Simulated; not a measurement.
# Run report: ThRh2Si2 (charge +10), single-point calculation

The run: single-point calculation of ThRh2Si2 (5 atoms in the cell, total charge +10). Method and program: DFT, PBE, plane waves, PAW, no spin polarisation.

The structure was built on a prototype by a generator; it need not be a known phase. Some settings of this run were made unusual or wrong on purpose. Figures and captions count atoms from 1; the log counts them from 0 in places.

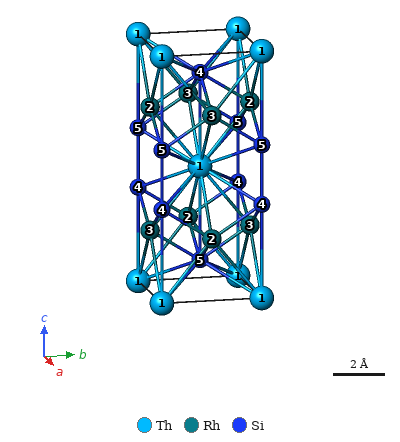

*The input geometry (ball-and-stick view of the cell 2 times as large as that of the calculation, set on its symmetry axes, seen slightly off an axis; atoms are numbered from 1 in the order of the input).*

**Input file**
```yaml
crystal:
  lattice:
    - [-2.039812918888, 2.039812918888, 5.032040737806]
    - [2.039812918888, -2.039812918888, 5.032040737806]
    - [2.039812918888, 2.039812918888, -5.032040737806]
  atoms:
    - { symbol: Th, position: [-1.656364003155e-19, -1.656364003155e-19, -9.548869633518e-35] }
    - { symbol: Rh, position: [0.75, 0.25, 0.5] }
    - { symbol: Rh, position: [0.25, 0.75, 0.5] }
    - { symbol: Si, position: [0.3794428865645, 0.3794428865645, -2.668638200034e-34] }
    - { symbol: Si, position: [0.6205571134355, 0.6205571134355, -3.252196648751e-34] }
basis:
  ecutwfc: 420
  ecutrho_ratio: 4
kpoints:
  mp_grid: { grid: [8, 8, 8] }
hamiltonian:
  xc: pbe
scf:
  occupations: { method: gaussian, width: 0.05 }
  max_iter: 75
output:
  forces: true
  stress: true
total_charge: 10
```

Launch command:
```bash
dft run input.yaml --threads 8 --pin off --max-ram 12288MiB --backend cpu --events-out ev --progress --plain --runs-dir out
```

**The program's output**
```
basis.fft_grid_basis auto: the FFT boxes are laid along the combinations [[1, 0, 1], [0, 1, 1], [0, 0, 1]] of the cell's own vectors, 4.080, 4.080 and 5.800 Å long. The dense box has 30×30×40 points. Along the cell's own vectors, as sized, it would have 40×40×40, 1.78 times as many. Of the 16 symmetry operations that the crystal satisfies within crystal.symmetry.tolerance (time reversal apart; of a slab, those that keep its plane) the dense box along the cell's own vectors carries 16, and the one as laid loses 12 of those. basis.fft_grid_basis: typed keeps the cell's own vectors: state it where this run's energies or levels are differenced outside the engine with another run's, or held beside a run that keeps those vectors.
Engine: dft, aarch64-unknown-linux-gnu
Pseudopotentials: kind: paw
Pseudopotential: Th, paw, valence charge 12, recommended cutoff 420 eV (normal), Th.paw
Pseudopotential: Rh, paw, valence charge 17, recommended cutoff 420 eV (normal), Rh.paw
Pseudopotential: Si, paw, valence charge 4, recommended cutoff 420 eV (normal), Si.paw
Functional definition: PBE
  parameter kappa = 0.804
  parameter beta = 0.06672455060314922
  exchange = pbe_x(kappa = kappa, mu = beta*pi^2/3)
  correlation = pbe_c(beta = beta)
Crystal: 5 atoms, lattice volume = 83.750 Å³
Basis set: ecut = 420 eV, 1653 PW (Γ), FFT grids on a1+a3, a2+a3, a3, exchange–correlation on 60×60×80 points (8 copies of the dense FFT grid, shifted against one another)
Bands: 27, of which v1, the nominal top of the filled ones, is band 22 counted from 1 (21 counted from 0)
Symmetry: 16 space group operations
Space group: I4/mmm (ITA 139), of the structure as read, at distance tolerance 4.4e-5 Å
k-points: 59 of 512
Non-local potential: Th, projectors of the file, l = 0: 3, l = 1: 2, l = 2: 2, l = 3: 3
Non-local potential: Rh, projectors of the file, l = 0: 3, l = 1: 2, l = 2: 2, l = 3: 1
Non-local potential: Si, projectors of the file, l = 0: 2, l = 1: 2, l = 2: 2
PAW form: soft (Blöchl's): semilocal exchange-correlation on the pseudo side does not see the compensation charge
PAW one-centre angular grid: Th, 590 points (default); XC on 64 Gauss nodes
PAW one-centre angular grid: Rh, 590 points (default); XC on 64 Gauss nodes
PAW one-centre angular grid: Si, 110 points (default); XC on 64 Gauss nodes
Initial density: superposition of atomic densities (neutral atoms scaled as one to the charged cell's electrons: chi_scale 0, normalization atom), corrected by the library's trained network
Initial wavefunctions: pseudopotential atomic-orbital guess
Functional: x = pbe(κ = 0.804, μ = 0.2195149727645171), c = pbe(β = 0.06672455060314922)
SCF iter   1: F=—  HF=-27691.477178 eV  |F-HF|=—  |Δ(HF+E_count)|=         —  Δρ=7.68e-1  dr2=6.14e2  ethr=1.77e-3  ⟨swp⟩=9.1  Hψ=9162  notcnv=0
preconditioner: auto → Kerker (q_TF=auto, 2.451 Å⁻¹)  [metal: Δε(μ)=0.025 eV  Ē_g=16.854 eV  σ=0.050 eV  W_gap=0.27  n_scr=22 (ndim 8)  ℏωp=20.7 eV  f_vac=0.000  D(μ)=2.82/eV (n_scr^D=22)]
SCF iter   2: F=—  HF=-27500.318078 eV  |F-HF|=—  |Δ(HF+E_count)|=    1.91e2  Δρ=2.60e-1  dr2=1.44e2  ethr=1.77e-3  ⟨swp⟩=5.0  Hψ=5688  notcnv=0  defer=49
preconditioner: auto → Resta (q_TF=auto, 2.451 Å⁻¹)  ε∞=7.7  [insulator: Δε(μ)=0.150 eV  Ē_g=7.993 eV  σ=0.050 eV  W_gap=0.94  n_scr=22 (ndim 8)  ℏωp=20.7 eV  f_vac=0.000  D(μ)=0.03/eV (n_scr^D=0)  ε∞_Penn≈7.7]
SCF iter   3: F=—  HF=-27475.760229 eV  |F-HF|=—  |Δ(HF+E_count)|=    2.46e1  Δρ=1.85e-1  dr2=2.82e1  ethr=1.77e-3  ⟨swp⟩=6.8  Hψ=6238  notcnv=0  defer=57
SCF iter   4: F=—  HF=-27474.036127 eV  |F-HF|=—  |Δ(HF+E_count)|=    1.72e0  Δρ=8.62e-2  dr2=1.80e1  ethr=1.77e-3  ⟨swp⟩=5.9  Hψ=5011  notcnv=0  defer=35
SCF iter   5: F=—  HF=-27471.695888 eV  |F-HF|=—  |Δ(HF+E_count)|=    2.34e0  Δρ=6.87e-2  dr2=8.33e0  ethr=1.77e-3  ⟨swp⟩=5.2  Hψ=4238  notcnv=0  defer=30
SCF iter   6: F=—  HF=-27470.712361 eV  |F-HF|=—  |Δ(HF+E_count)|=   9.84e-1  Δρ=3.28e-2  dr2=1.05e0  ethr=1.77e-3  ⟨swp⟩=4.7  Hψ=3345  notcnv=0  defer=27
SCF iter   7: F=—  HF=-27470.554778 eV  |F-HF|=—  |Δ(HF+E_count)|=   1.58e-1  Δρ=1.35e-2  dr2=2.37e-1  ethr=1.77e-3  ⟨swp⟩=2.2  Hψ=2315  notcnv=0  defer=25
SCF iter   8: F=—  HF=-27470.534408 eV  |F-HF|=—  |Δ(HF+E_count)|=   2.04e-2  Δρ=6.62e-3  dr2=4.58e-2  ethr=5.39e-4  ⟨swp⟩=2.8  Hψ=2590  notcnv=0  defer=26
SCF iter   9: F=—  HF=-27470.527701 eV  |F-HF|=—  |Δ(HF+E_count)|=   6.71e-3  Δρ=3.74e-3  dr2=2.15e-2  ethr=1.04e-4  ⟨swp⟩=3.5  Hψ=2617  notcnv=0  defer=27
SCF iter  10: F=—  HF=-27470.524931 eV  |F-HF|=—  |Δ(HF+E_count)|=   2.77e-3  Δρ=6.36e-4  dr2=3.34e-4  ethr=4.89e-5  ⟨swp⟩=1.4  Hψ=2040  notcnv=0  defer=26
SCF iter  11: F=—  HF=-27470.524919 eV  |F-HF|=—  |Δ(HF+E_count)|=   1.21e-5  Δρ=2.03e-4  dr2=3.29e-5  ethr=7.59e-7  ⟨swp⟩=2.8  Hψ=2285  notcnv=0  defer=25
SCF iter  12: F=—  HF=-27470.524955 eV  |F-HF|=—  |Δ(HF+E_count)|=   3.65e-5  Δρ=4.68e-5  dr2=9.14e-7  ethr=7.48e-8  ⟨swp⟩=2.1  Hψ=1928  notcnv=0  defer=25
SCF iter  13: F=—  HF=-27470.524955 eV  |F-HF|=—  |Δ(HF+E_count)|=   6.74e-9  Δρ=1.27e-5  dr2=1.25e-7  ethr=2.08e-9  ⟨swp⟩=2.2  Hψ=2163  notcnv=0  defer=25
SCF iter  14: F=-27470.524955 eV  HF=-27470.524955 eV  |F-HF|=5.79e-9  |Δ(HF+E_count)|=   1.13e-8  Δρ=2.97e-6  dr2=8.15e-9  ethr=2.27e-10  ⟨swp⟩=9.9  Hψ=8762  notcnv=0
SCF 1 converged in 14 iterations: F = -27470.524955 eV  dr2 = 8.15e-9
  greatest PAW one-centre occupation: 1.000 electrons in one spin orbital (limit 2), on the Rh atom at site 2 (counted from 0), in its partial waves of l = 0
```

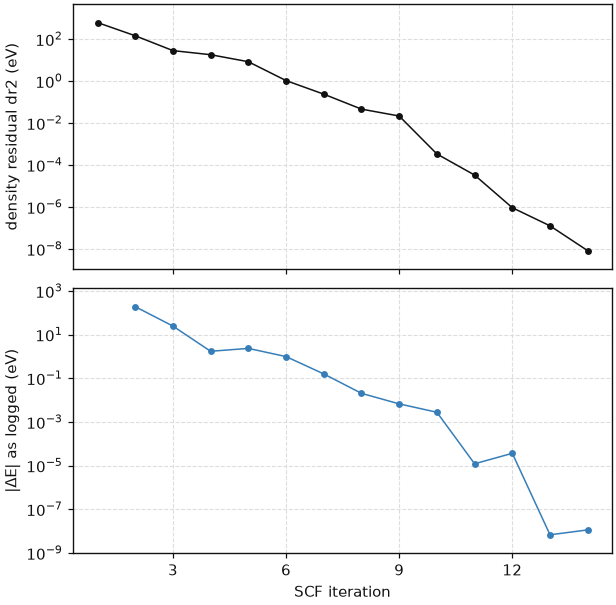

*Convergence of the self-consistent field: density residual dr2 and size of the energy change against the SCF iteration.*

The residual falls at every step.

```
SCF converged after 14 iterations
Free energy (F): -27470.524955 eV
Harris-Foulkes:  -27470.524955 eV  (|F-HF|=5.79e-9)
Internal energy: -27470.511901 eV  (E = F + TS)
E sigma→0 (E₀):  -27470.518428 eV
Entropy (-TS):   -0.013055 eV (-2.611 meV/atom)
Fermi energy:    13.606885 eV
--- Per-component energies (eV) ---
  E_band       = -430.770057
  E_kinetic    = 1282.945146
  E_local      = -5191.432894  (includes V_loc(G=0)·N_el)
  E_nonlocal   = 842.259572
  E_hartree    = 1944.107757
  E_xc         = -842.136658
  E_vxc        = -696.463382  (∫ρ·V_xc dr)
  E_paw        = -20217.064443  (= ΣΔE_a)
  E_vpaw       = -556.302317  (= ΣTr[D̂ρ^β])
  E_aug_tail   = 0.001668  (compensation charges beyond the density's cutoff)
  E_ewald      = -5289.192048
  E_smearing   = -0.013055  (= −TS)
  E_closure    = -0.000000  (closes the sum)
  E_deformation_potential = 247.486004  (in the stress; not in F)
  Σ components = -27470.524955   (vs F -27470.524955, Δ=0.00e0)
--- Forces (eV/Å), atoms counted from 1 ---
  atom   1  Th    -0.00000000     0.00000000     0.00000000
  atom   2  Rh    -0.00000000     0.00000000     0.00000000
  atom   3  Rh     0.00000000     0.00000000     0.00000000
  atom   4  Si     0.00000000    -0.00000000    -1.21927327
  atom   5  Si    -0.00000000    -0.00000000     1.21927327
  max |Σ_I F_I| component: 4.44e-16 eV/Å
--- Stress (GPa, compression-positive) ---
      117.430538       0.000000       0.000000
        0.000000     117.430538       0.000000
        0.000000       0.000000     125.704873
  P = ⅓ Tr σ = 120.1886 GPa (1201.886 kbar)
```

**What the run reported**

- outcome: converged
- space group (tolerance 0.01 Å): I4/mmm (139)
- electrons treated: 44
- free energy: −27470.5250 eV
- Fermi energy: 13.607 eV
- pressure: 120.19 GPa
- largest force (length of the vector): 1.219 eV/Å
- hardware: 8 threads of Arm Neoverse V1, 24 GiB of memory available, shared host
- wall time: 2.8 s (CPU time 18 s)
- peak memory: 0.56 GiB

**Diagnosis**

This input holds a deliberate fault: a charge that the system can't hold (`total_charge`). The cell cannot bind or give up so many electrons; the background charge dominates. The run converged all the same; its numbers are those of the faulty input and shouldn't be used.
